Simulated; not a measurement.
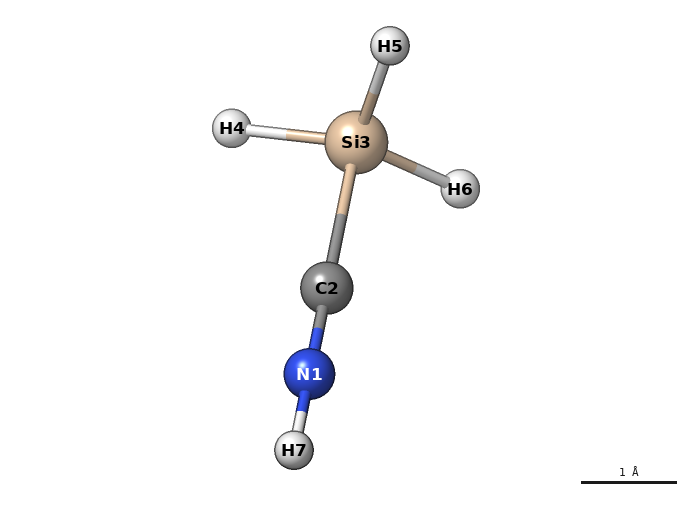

Orthographic view with a scale bar. Charge +1, singlet. The computed structure is the end point of a PBE0-D4/def2-TZVP optimisation. No frequency run is at hand to confirm it as a minimum.

Give an XYZ file in the frame of the picture: x to the right, y up, z towards the viewer, origin at the mean of the atomic positions.

```xyz
7
CH4NSi
N   -0.31  -1.51   1.11
C   -0.12  -0.60   0.44
Si   0.19   0.94  -0.69
H   -1.13   1.09  -1.33
H    0.54   1.96   0.32
H    1.29   0.45  -1.54
H   -0.47  -2.31   1.69
```

Time and hardware: the PBE0-D4/def2-TZVP run behind this (7 atoms in its input) took 11 s on 2 threads of Arm Neoverse V1. The host was shared, so the time is rough. The program was a development build.
